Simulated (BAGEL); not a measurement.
# doublet BH2F2 at 3 levels

Aim: a comparison of 3 runs (ROHF/6-31G*, ROHF/cc-pVTZ, UHF/cc-pVTZ) of doublet BH2F2. 

The results are computed with BAGEL 1.2.2.

**1. Starting point**

BH2F2 has 5 atoms, charge 0, and is taken as a doublet. SMILES of the parent species: `F[BH2-]F`. Geometry: relaxed at GFN2-xTB. That shape belongs to the parent species and isn't relaxed for this state.

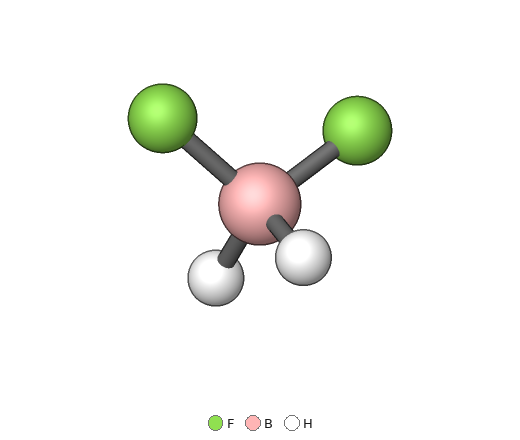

The structure, seen from a chosen angle (fluorine green, boron pink, hydrogen white).

**2. The energy at ROHF/6-31G(d) (density fitting with qzvpp-jkfit, spherical functions) (run 1)**

Input file job.json:

```json
{ "bagel" : [

{
  "title" : "molecule",
  "basis" : "6-31gs.json",
  "df_basis" : "qzvpp-jkfit",
  "angstrom" : true,
  "geometry" : [
    { "atom" : "F", "xyz" : [      -1.176970,       0.624500,       0.383180 ] },
    { "atom" : "B", "xyz" : [       0.033530,       0.014270,      -0.056090 ] },
    { "atom" : "F", "xyz" : [       0.407580,      -0.947330,       0.926670 ] },
    { "atom" : "H", "xyz" : [      -0.171950,      -0.560090,      -1.118950 ] },
    { "atom" : "H", "xyz" : [       0.907810,       0.868650,      -0.134810 ] }
  ]
},

{ "title" : "rohf", "charge" : 0, "nopen" : 1 },

{ "title" : "print", "file" : "orbitals.molden", "orbitals" : true }

]}
```

The basis set 6-31G* is read from a file made from the Basis Set Exchange's data (not shown).

Command:

```console
$ BAGEL_NUM_THREADS=1 BAGEL job.json > job.out
```

The program printed:

```text
* using 1 threads per process

  ===============================================================
  ===============================================================

  *** Geometry ***

  { "atom" : "F", "xyz" : [     -2.224151,      1.180134,      0.724105 ] },
  { "atom" : "B", "xyz" : [      0.063363,      0.026966,     -0.105995 ] },
  { "atom" : "F", "xyz" : [      0.770215,     -1.790194,      1.751153 ] },
  { "atom" : "H", "xyz" : [     -0.324938,     -1.058417,     -2.114509 ] },
  { "atom" : "H", "xyz" : [      1.715512,      1.641511,     -0.254754 ] },

  Number of auxiliary basis functions:      265

  Since a DF basis is specified, we compute 2- and 3-index integrals:
    o Being stored without compression. Storage requirement is 0.004 GB

  Number of basis functions:       46
  Number of electrons      :       25

    * METHOD: MOLECULE                             0.04

  *** Open-shell HF ***

  === Nuclear Repulsion ===
    65.4733470900

      * DIIS with orbital gradients will be used.

  === ROHF iteration (6-31gs.json) ===
      0       -224.47090989          0.07046390           0.01
      1       -224.58971192          0.04827845           0.01
      2       -224.63644052          0.03097534           0.01
      3       -224.67066750          0.00120376           0.01
      4       -224.67071274          0.00036025           0.01
      5       -224.67074630          0.00019198           0.01
      6       -224.67075544          0.00005193           0.01
      7       -224.67076243          0.00002381           0.01
      8       -224.67076403          0.00001864           0.01
      9       -224.67076456          0.00001747           0.01
     10       -224.67076477          0.00001509           0.01
     11       -224.67076469          0.00000907           0.01
     12       -224.67076522          0.00000622           0.01
     13       -224.67076511          0.00000378           0.01
     14       -224.67076531          0.00000178           0.01
     15       -224.67076545          0.00000076           0.01
     16       -224.67076546          0.00000035           0.01
     17       -224.67076546          0.00000013           0.01
     18       -224.67076547          0.00000006           0.01
     19       -224.67076547          0.00000003           0.01
     20       -224.67076547          0.00000001           0.01
     21       -224.67076547          0.00000000           0.01
    * SCF iteration converged.

    * S^2 (ROHF) is 0.7500

    * Permanent dipole moment:
           (   -0.552524,    -0.223914,     0.962779) a.u.

    * METHOD: ROHF                                 0.27

    * METHOD: PRINT                                0.00

  ===============================================================
```

Wall time 0.48 s (1 thread of Intel Xeon 6975P-C (Granite Rapids), shared host).

**3. A single-point energy at ROHF/cc-pVTZ (density fitting with qzvpp-jkfit) (run 2)**

Input file hf.json:

```json
{ "bagel" : [

{
  "title" : "molecule",
  "basis" : "cc-pvtz.json",
  "df_basis" : "qzvpp-jkfit",
  "angstrom" : true,
  "geometry" : [
    { "atom" : "F", "xyz" : [   -1.176970,    0.624500,    0.383180 ] },
    { "atom" : "B", "xyz" : [    0.033530,    0.014270,   -0.056090 ] },
    { "atom" : "F", "xyz" : [    0.407580,   -0.947330,    0.926670 ] },
    { "atom" : "H", "xyz" : [   -0.171950,   -0.560090,   -1.118950 ] },
    { "atom" : "H", "xyz" : [    0.907810,    0.868650,   -0.134810 ] }
  ]
},
{ "title" : "rohf", "nopen" : 1 },
{ "title" : "print", "file" : "orbitals.molden", "orbitals" : true }

]}
```

The basis set cc-pVTZ is read from a file made from the Basis Set Exchange's data (not shown).

Command:

```console
$ BAGEL_NUM_THREADS=1 BAGEL hf.json > hf.out
```

The program printed:

```text
* using 1 threads per process

  ===============================================================
  ===============================================================

  *** Geometry ***

  { "atom" : "F", "xyz" : [     -2.224151,      1.180134,      0.724105 ] },
  { "atom" : "B", "xyz" : [      0.063363,      0.026966,     -0.105995 ] },
  { "atom" : "F", "xyz" : [      0.770215,     -1.790194,      1.751153 ] },
  { "atom" : "H", "xyz" : [     -0.324938,     -1.058417,     -2.114509 ] },
  { "atom" : "H", "xyz" : [      1.715512,      1.641511,     -0.254754 ] },

  Number of auxiliary basis functions:      265

  Since a DF basis is specified, we compute 2- and 3-index integrals:
    o Being stored without compression. Storage requirement is 0.030 GB

  Number of basis functions:      118
  Number of electrons      :       25

    * METHOD: MOLECULE                             0.08

  *** Open-shell HF ***

  === Nuclear Repulsion ===
    65.4733470900

      * DIIS with orbital gradients will be used.

  === ROHF iteration (cc-pvtz.json) ===
      0       -224.46901336          0.04269451           0.05
      1       -224.62186727          0.03352271           0.05
      2       -224.69885067          0.02104191           0.05
      3       -224.76765872          0.00123293           0.05
      4       -224.76783337          0.00032336           0.04
      5       -224.76790440          0.00015484           0.05
      6       -224.76792298          0.00004385           0.05
      7       -224.76793238          0.00001763           0.05
      8       -224.76793516          0.00001382           0.05
      9       -224.76793583          0.00001305           0.05
     10       -224.76793604          0.00001251           0.05
     11       -224.76793623          0.00001011           0.05
     12       -224.76793638          0.00000747           0.05
     13       -224.76793695          0.00000572           0.05
     14       -224.76793599          0.00000594           0.05
     15       -224.76793747          0.00000213           0.05
     16       -224.76793750          0.00000111           0.05
     17       -224.76793776          0.00000033           0.04
     18       -224.76793783          0.00000015           0.05
     19       -224.76793783          0.00000009           0.05
     20       -224.76793782          0.00000006           0.05
     21       -224.76793782          0.00000005           0.05
     22       -224.76793782          0.00000004           0.05
     23       -224.76793781          0.00000003           0.05
     24       -224.76793781          0.00000002           0.05
     25       -224.76793782          0.00000002           0.05
     26       -224.76793782          0.00000001           0.05
     27       -224.76793782          0.00000000           0.05
    * SCF iteration converged.

    * S^2 (ROHF) is 0.7500

    * Permanent dipole moment:
           (   -0.561857,    -0.223913,     0.990052) a.u.

    * METHOD: ROHF                                 1.44

    * METHOD: PRINT                                0.01

  ===============================================================
```

Run time: 1.7 s. Hardware: 1 thread of Intel Xeon 6975P-C (Granite Rapids), shared host; peak memory 0.091 GiB.

**4. The energy at UHF/cc-pVTZ (density fitting with qzvpp-jkfit) (run 3)**

Input file calc.json:

```json
{ "bagel": [

{
  "title": "molecule",
  "basis": "cc-pvtz.json",
  "df_basis": "qzvpp-jkfit",
  "angstrom": true,
  "geometry": [
    { "atom": "F", "xyz": [      -1.176970,       0.624500,       0.383180 ] },
    { "atom": "B", "xyz": [       0.033530,       0.014270,      -0.056090 ] },
    { "atom": "F", "xyz": [       0.407580,      -0.947330,       0.926670 ] },
    { "atom": "H", "xyz": [      -0.171950,      -0.560090,      -1.118950 ] },
    { "atom": "H", "xyz": [       0.907810,       0.868650,      -0.134810 ] }
  ]
},

{ "title": "uhf", "nopen": 1 },

{ "title": "print", "file": "orbitals.molden", "orbitals": true }

]}
```

The basis set cc-pVTZ is read from a file made from the Basis Set Exchange's data (not shown).

Command:

```console
$ BAGEL_NUM_THREADS=1 BAGEL calc.json > calc.out
```

The program printed:

```text
* using 1 threads per process

  ===============================================================
  ===============================================================

  *** Geometry ***

  { "atom" : "F", "xyz" : [     -2.224151,      1.180134,      0.724105 ] },
  { "atom" : "B", "xyz" : [      0.063363,      0.026966,     -0.105995 ] },
  { "atom" : "F", "xyz" : [      0.770215,     -1.790194,      1.751153 ] },
  { "atom" : "H", "xyz" : [     -0.324938,     -1.058417,     -2.114509 ] },
  { "atom" : "H", "xyz" : [      1.715512,      1.641511,     -0.254754 ] },

  Number of auxiliary basis functions:      265

  Since a DF basis is specified, we compute 2- and 3-index integrals:
    o Being stored without compression. Storage requirement is 0.030 GB

  Number of basis functions:      118
  Number of electrons      :       25

    * METHOD: MOLECULE                             0.08

  *** Open-shell HF ***

  === Nuclear Repulsion ===
    65.4733470900

      * DIIS with orbital gradients will be used.

  === UHF iteration (cc-pvtz.json) ===
      0       -224.46901336          0.04269451           0.05
      1       -224.62946051          0.03335378           0.05
      2       -224.70925075          0.02080325           0.05
      3       -224.77647826          0.00120056           0.04
      4       -224.77715226          0.00030234           0.04
      5       -224.77726353          0.00015114           0.04
      6       -224.77730309          0.00005407           0.05
      7       -224.77730730          0.00001749           0.05
      8       -224.77730784          0.00000718           0.05
      9       -224.77730801          0.00000413           0.05
     10       -224.77730804          0.00000307           0.05
     11       -224.77730806          0.00000216           0.04
     12       -224.77730806          0.00000157           0.04
     13       -224.77730807          0.00000101           0.05
     14       -224.77730807          0.00000045           0.05
     15       -224.77730807          0.00000022           0.05
     16       -224.77730807          0.00000013           0.05
     17       -224.77730807          0.00000008           0.05
     18       -224.77730807          0.00000006           0.04
     19       -224.77730807          0.00000003           0.04
     20       -224.77730807          0.00000002           0.04
     21       -224.77730807          0.00000002           0.04
     22       -224.77730807          0.00000002           0.04
     23       -224.77730807          0.00000001           0.05
    * SCF iteration converged.

    * S^2 (UHF) is 0.7807

    * Permanent dipole moment:
           (   -0.566263,    -0.235086,     0.970604) a.u.

    * METHOD: UHF                                  1.14

    * METHOD: PRINT                                0.02

  ===============================================================
```

It took 1.4 s on 1 thread of Intel Xeon 6975P-C (Granite Rapids), shared host; peak memory 0.091 GiB.

**5. Overview of the runs**

```
run                                                                level  energy (Eh)  dipole moment (D)   ⟨S²⟩  wall time
  1  ROHF/6-31G* (density fitting with qzvpp-jkfit, spherical functions)  -224.670765               2.88  0.750     0.48 s
  2                      ROHF/cc-pVTZ (density fitting with qzvpp-jkfit)  -224.767938               2.95  0.750      1.7 s
  3                       UHF/cc-pVTZ (density fitting with qzvpp-jkfit)  -224.777308               2.92  0.781      1.4 s
```

**6. What came out**

| quantity | value |
| --- | --- |
| run 3: total energy | -224.77731 Eh |
| run 3: dipole moment | 2.92 D |
| run 3: ⟨S²⟩ | 0.781 |

In words: The dipole moment (its size) runs from 2.88 D (ROHF/6-31G*) to 2.95 D (ROHF/cc-pVTZ). All runs together took 3.6 s, the longest 1.7 s.
